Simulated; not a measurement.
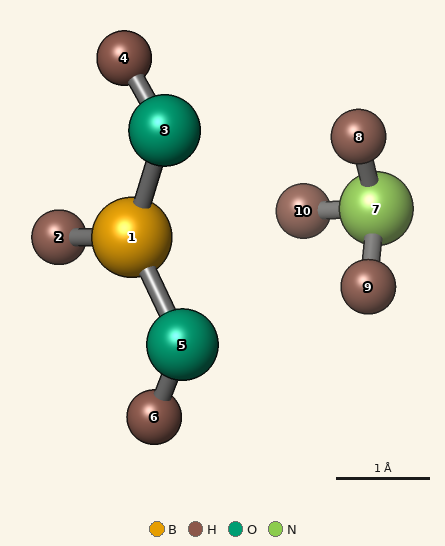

The starting structure (ball-and-stick view, seen at a tilt; atoms are numbered from 1 in the order of the input).

# Run report: BNH6O2, nudged elastic band (part 1 of 2)

The run: nudged elastic band of BNH6O2. Method and program: RKS B3LYP/def2-SVP.

The run did not end well. It belongs to a series of runs on one base structure; here: band between the two ends.

### What the program printed
```
Engine: dft, aarch64-unknown-linux-gnu
Functional definition: B3LYP
  parameter a0 = 0.2
  parameter ax = 0.72
  parameter ac = 0.81
  exchange = (1 - a0 - ax)*slater_x + ax*b88_x + a0*exact_x
  correlation = (1 - ac)*vwn_rpa_c + ac*lyp_c
935 factors; integrals over basis functions are off by at most 3.1e-4 eV
mean field evaluation 1: about -6345.0117 eV, gradient 7.8e1 eV
mean field evaluation 2: about -6331.1589 eV, gradient 1.1e2 eV
mean field evaluation 4: about -6356.1819 eV, gradient 4.1e0 eV
mean field evaluation 8: about -6356.2505 eV, gradient 4.0e-2 eV
mean field -6356.25053744 eV, -233.5878988294 hartree, gradient 1.4e-5 eV, S^2 0.000000; 0 other end points of the search recorded, 0 dependent functions left out
the calculation of the forces begins
reference -6356.25076922 eV, -233.5879073474 hartree; 17, 17 occupied and 69, 69 virtual orbitals, 935 factors
933 factors; integrals over basis functions are off by at most 7.4e-4 eV
mean field evaluation 16: about -6345.9159 eV, gradient 7.8e1 eV
mean field -6356.87054886 eV, -233.6106838290 hartree, gradient 4.0e-5 eV, S^2 0.000000; 0 other end points of the search recorded, 0 dependent functions left out
[... from here on the field's lines of each further geometry are left out, up to the last ...]
NEB iter   1: max|band force component| = 4.236e1 eV/Å  barrier→ = 8.4895 eV  barrier← = 9.1095 eV  Δτ_max = 0.2000 Å  (179 SCF iters)
NEB iter   2: max|band force component| = 8.733e0 eV/Å  barrier→ = 3.0468 eV  barrier← = 3.6668 eV  Δτ_max = 0.2000 Å  (165 SCF iters)
NEB iter   3: max|band force component| = 5.980e0 eV/Å  barrier→ = 1.9999 eV  barrier← = 2.6199 eV  Δτ_max = 0.2000 Å  (162 SCF iters)
NEB iter   4: max|band force component| = 5.022e0 eV/Å  barrier→ = 1.6884 eV  barrier← = 2.3084 eV  Δτ_max = 0.1969 Å  (157 SCF iters)
NEB iter   5: max|band force component| = 1.318e0 eV/Å  barrier→ = 1.4067 eV  barrier← = 2.0267 eV  Δτ_max = 0.1968 Å  (144 SCF iters)
NEB iter   6: max|band force component| = 6.940e-1 eV/Å  barrier→ = 1.4892 eV  barrier← = 2.1092 eV  Δτ_max = 0.2000 Å  (138 SCF iters)
NEB iter   7: max|band force component| = 8.533e-1 eV/Å  barrier→ = 1.6850 eV  barrier← = 2.3051 eV  Δτ_max = 0.1012 Å  (146 SCF iters)
NEB iter   8: max|band force component| = 9.384e-1 eV/Å  barrier→ = 1.5015 eV  barrier← = 2.1215 eV  Δτ_max = 0.0499 Å  (142 SCF iters)
NEB iter   9: max|band force component| = 1.503e0 eV/Å  barrier→ = 1.4226 eV  barrier← = 2.0426 eV  Δτ_max = 0.0250 Å  (139 SCF iters)
NEB iter  10: max|band force component| = 7.680e-1 eV/Å  barrier→ = 1.3704 eV  barrier← = 1.9904 eV  Δτ_max = 0.0501 Å  (139 SCF iters)
NEB iter  11: max|band force component| = 9.222e-1 eV/Å  barrier→ = 1.2462 eV  barrier← = 1.8662 eV  Δτ_max = 0.0998 Å  (146 SCF iters)
NEB iter  12: max|band force component| = 1.157e0 eV/Å  barrier→ = 0.9973 eV  barrier← = 1.6173 eV  Δτ_max = 0.0500 Å  (143 SCF iters)
NEB iter  13: max|band force component| = 1.179e0 eV/Å  barrier→ = 0.8954 eV  barrier← = 1.5154 eV  Δτ_max = 0.1002 Å  (138 SCF iters)
NEB iter  14: max|band force component| = 1.295e0 eV/Å  barrier→ = 0.6912 eV  barrier← = 1.3112 eV  Δτ_max = 0.1981 Å  (135 SCF iters)
NEB iter  15: max|band force component| = 1.627e0 eV/Å  barrier→ = 0.3918 eV  barrier← = 1.0118 eV  Δτ_max = 0.1975 Å  (143 SCF iters)
NEB iter  16: max|band force component| = 1.144e0 eV/Å  barrier→ = 0.2218 eV  barrier← = 0.8418 eV  Δτ_max = 0.1978 Å  (142 SCF iters)
NEB iter  17: max|band force component| = 7.459e-1 eV/Å  barrier→ = 0.2376 eV  barrier← = 0.8576 eV  Δτ_max = 0.2000 Å  (143 SCF iters)
NEB iter  18: max|band force component| = 7.563e-1 eV/Å  barrier→ = 0.5133 eV  barrier← = 1.1334 eV  Δτ_max = 0.2000 Å  (142 SCF iters)
NEB iter  19: max|band force component| = 7.685e-1 eV/Å  barrier→ = 0.7217 eV  barrier← = 1.3417 eV  Δτ_max = 0.1008 Å  (151 SCF iters)
NEB iter  20: max|band force component| = 1.010e0 eV/Å  barrier→ = 0.6099 eV  barrier← = 1.2299 eV  Δτ_max = 0.0501 Å  (142 SCF iters)
NEB iter  21: max|band force component| = 6.897e-1 eV/Å  barrier→ = 0.4685 eV  barrier← = 1.0885 eV  Δτ_max = 0.0502 Å  (147 SCF iters)
NEB iter  22: max|band force component| = 7.827e-1 eV/Å  barrier→ = 0.3993 eV  barrier← = 1.0193 eV  Δτ_max = 0.0251 Å  (146 SCF iters)
NEB iter  23: max|band force component| = 1.248e0 eV/Å  barrier→ = 0.3873 eV  barrier← = 1.0073 eV  CI = image 4  Δτ_max = 0.0498 Å  (148 SCF iters)
NEB iter  24: max|band force component| = 1.311e0 eV/Å  barrier→ = 0.4179 eV  barrier← = 1.0379 eV  CI = image 4  Δτ_max = 0.0500 Å  (146 SCF iters)
NEB iter  25: max|band force component| = 1.372e0 eV/Å  barrier→ = 0.3770 eV  barrier← = 0.9970 eV  CI = image 4  Δτ_max = 0.1026 Å  (146 SCF iters)
NEB iter  26: max|band force component| = 1.395e0 eV/Å  barrier→ = 0.3119 eV  barrier← = 0.9319 eV  CI = image 4  Δτ_max = 0.1002 Å  (140 SCF iters)
NEB iter  27: max|band force component| = 1.273e0 eV/Å  barrier→ = 0.2347 eV  barrier← = 0.8547 eV  CI = image 4  Δτ_max = 0.2000 Å  (144 SCF iters)
NEB iter  28: max|band force component| = 1.325e0 eV/Å  barrier→ = 0.1368 eV  barrier← = 0.7568 eV  CI = image 4  Δτ_max = 0.2000 Å  (140 SCF iters)
NEB iter  29: max|band force component| = 1.343e0 eV/Å  barrier→ = 0.0530 eV  barrier← = 0.6730 eV  CI = image 4  Δτ_max = 0.2000 Å  (137 SCF iters)
NEB iter  30: max|band force component| = 2.219e0 eV/Å  barrier→ = 0.0758 eV  barrier← = 0.6958 eV  CI = image 2  Δτ_max = 0.2000 Å  (137 SCF iters)
NEB iter  31: max|band force component| = 1.815e0 eV/Å  barrier→ = 0.5854 eV  barrier← = 1.2054 eV  CI = image 4  Δτ_max = 0.1974 Å  (141 SCF iters)
NEB iter  32: max|band force component| = 1.778e0 eV/Å  barrier→ = 0.2478 eV  barrier← = 0.8678 eV  CI = image 4  Δτ_max = 0.1992 Å  (141 SCF iters)
NEB iter  33: max|band force component| = 1.610e0 eV/Å  barrier→ = 0.1134 eV  barrier← = 0.7334 eV  CI = image 4  Δτ_max = 0.1989 Å  (139 SCF iters)
NEB iter  34: max|band force component| = 1.508e0 eV/Å  barrier→ = 0.0498 eV  barrier← = 0.6698 eV  CI = image 4  Δτ_max = 0.1994 Å  (141 SCF iters)
NEB iter  35: max|band force component| = 3.408e0 eV/Å  barrier→ = 0.0554 eV  barrier← = 0.6755 eV  CI = image 2  Δτ_max = 0.1995 Å  (144 SCF iters)
NEB iter  36: max|band force component| = 1.398e0 eV/Å  barrier→ = 0.1061 eV  barrier← = 0.7261 eV  CI = image 4  Δτ_max = 0.1999 Å  (139 SCF iters)
NEB iter  37: max|band force component| = 2.878e0 eV/Å  barrier→ = 0.0736 eV  barrier← = 0.6936 eV  CI = image 3  Δτ_max = 0.2000 Å  (142 SCF iters)
NEB iter  38: max|band force component| = 2.244e0 eV/Å  barrier→ = 0.1806 eV  barrier← = 0.8006 eV  CI = image 3  Δτ_max = 0.1996 Å  (140 SCF iters)
NEB iter  39: max|band force component| = 1.373e0 eV/Å  barrier→ = 0.3436 eV  barrier← = 0.9636 eV  CI = image 3  Δτ_max = 0.2000 Å  (140 SCF iters)
NEB iter  40: max|band force component| = 2.007e0 eV/Å  barrier→ = 0.5669 eV  barrier← = 1.1869 eV  CI = image 3  Δτ_max = 0.1981 Å  (139 SCF iters)
NEB iter  41: max|band force component| = 2.272e0 eV/Å  barrier→ = 0.6871 eV  barrier← = 1.3071 eV  CI = image 3  Δτ_max = 0.1975 Å  (138 SCF iters)
NEB iter  42: max|band force component| = 2.633e0 eV/Å  barrier→ = 0.6636 eV  barrier← = 1.2837 eV  CI = image 3  Δτ_max = 0.2000 Å  (142 SCF iters)
NEB iter  43: max|band force component| = 2.018e0 eV/Å  barrier→ = 0.3621 eV  barrier← = 0.9821 eV  CI = image 3  Δτ_max = 0.1987 Å  (142 SCF iters)
NEB iter  44: max|band force component| = 2.843e0 eV/Å  barrier→ = 0.2391 eV  barrier← = 0.8591 eV  CI = image 4  Δτ_max = 0.2000 Å  (148 SCF iters)
NEB iter  45: max|band force component| = 1.496e0 eV/Å  barrier→ = 0.1839 eV  barrier← = 0.8039 eV  CI = image 3  Δτ_max = 0.2000 Å  (144 SCF iters)
NEB iter  46: max|band force component| = 1.063e0 eV/Å  barrier→ = 0.2518 eV  barrier← = 0.8718 eV  CI = image 3  Δτ_max = 0.2000 Å  (146 SCF iters)
NEB iter  47: max|band force component| = 1.593e0 eV/Å  barrier→ = 0.3137 eV  barrier← = 0.9337 eV  CI = image 3  Δτ_max = 0.1001 Å  (146 SCF iters)
NEB iter  48: max|band force component| = 1.848e0 eV/Å  barrier→ = 0.3525 eV  barrier← = 0.9725 eV  CI = image 3  Δτ_max = 0.1975 Å  (144 SCF iters)
NEB iter  49: max|band force component| = 2.203e0 eV/Å  barrier→ = 0.4480 eV  barrier← = 1.0680 eV  CI = image 3  Δτ_max = 0.1961 Å  (141 SCF iters)
NEB iter  50: max|band force component| = 4.209e0 eV/Å  barrier→ = 0.4413 eV  barrier← = 1.0613 eV  CI = image 4  Δτ_max = 0.1997 Å  (143 SCF iters)
NEB iter  51: max|band force component| = 1.547e0 eV/Å  barrier→ = 0.4154 eV  barrier← = 1.0354 eV  CI = image 3  Δτ_max = 0.1968 Å  (141 SCF iters)
NEB iter  52: max|band force component| = 3.892e0 eV/Å  barrier→ = 0.6786 eV  barrier← = 1.2987 eV  CI = image 4  Δτ_max = 0.1996 Å  (138 SCF iters)
NEB iter  53: max|band force component| = 1.612e0 eV/Å  barrier→ = 0.5087 eV  barrier← = 1.1287 eV  CI = image 3  Δτ_max = 0.2000 Å  (146 SCF iters)
NEB iter  54: max|band force component| = 3.732e0 eV/Å  barrier→ = 0.5018 eV  barrier← = 1.1218 eV  CI = image 4  Δτ_max = 0.2000 Å  (145 SCF iters)
NEB iter  55: max|band force component| = 1.163e0 eV/Å  barrier→ = 0.4011 eV  barrier← = 1.0211 eV  CI = image 3  Δτ_max = 0.1956 Å  (139 SCF iters)
NEB iter  56: max|band force component| = 3.301e0 eV/Å  barrier→ = 0.8448 eV  barrier← = 1.4648 eV  CI = image 4  Δτ_max = 0.1005 Å  (141 SCF iters)
NEB iter  57: max|band force component| = 2.556e0 eV/Å  barrier→ = 0.6690 eV  barrier← = 1.2890 eV  CI = image 4  Δτ_max = 0.1994 Å  (136 SCF iters)
NEB iter  58: max|band force component| = 1.264e0 eV/Å  barrier→ = 0.3203 eV  barrier← = 0.9403 eV  CI = image 4  Δτ_max = 0.1983 Å  (144 SCF iters)
NEB iter  59: max|band force component| = 1.242e0 eV/Å  barrier→ = 0.2219 eV  barrier← = 0.8419 eV  CI = image 4  Δτ_max = 0.1982 Å  (143 SCF iters)
the calculation of the forces begins
reference -6356.03592771 eV, -233.5800120674 hartree; 17, 17 occupied and 69, 69 virtual orbitals, 937 factors
these checks for a lower state are left out or cut short: starts, cluster_reference, orbital_swaps, neighbouring_geometries, increment
937 factors; integrals over basis functions are off by at most 7.4e-4 eV
mean field -6356.81280218 eV, -233.6085616776 hartree, gradient 9.0e-6 eV, S^2 0.000000; 0 other end points of the search recorded, 0 dependent functions left out
the calculation of the forces begins
reference -6356.81302754 eV, -233.6085699594 hartree; 17, 17 occupied and 69, 69 virtual orbitals, 937 factors
NEB iter  60: max|band force component| = 1.388e0 eV/Å  barrier→ = 0.2148 eV  barrier← = 0.8348 eV  CI = image 4  Δτ_max = 0.1969 Å  (141 SCF iters)
```

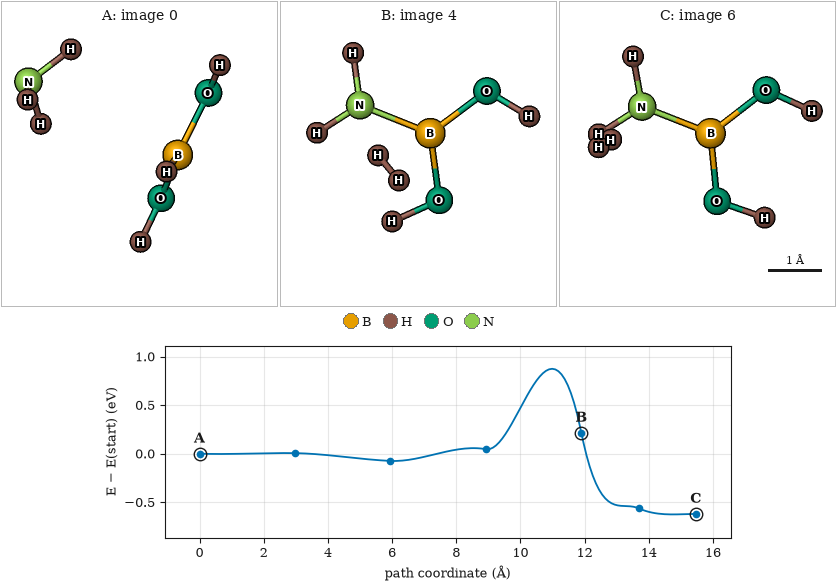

Images of the last band (counted from 0; ball-and-stick, seen on its broad side) above the energy along the path; the line is a cubic interpolation that uses the forces. The highest image is number 4, 0.215 eV above the start and 0.835 eV above the end (the climbing image); the end lies 0.620 eV below the start. The path is 15.46 Å long. The band had not converged after 60 iterations.

Run time: the B3LYP/def2-SVP path search behind this (10 atoms in its input) lasted 8.3 min of wall time on 2 threads of Arm Neoverse V1, with a peak memory of 0.17 GiB. Launch command: `dft run input.yaml --threads 2 --pin off --max-ram 3072MiB --backend cpu --events-out ev --progress --plain --runs-dir out`. The host was shared, and the program was a development build.
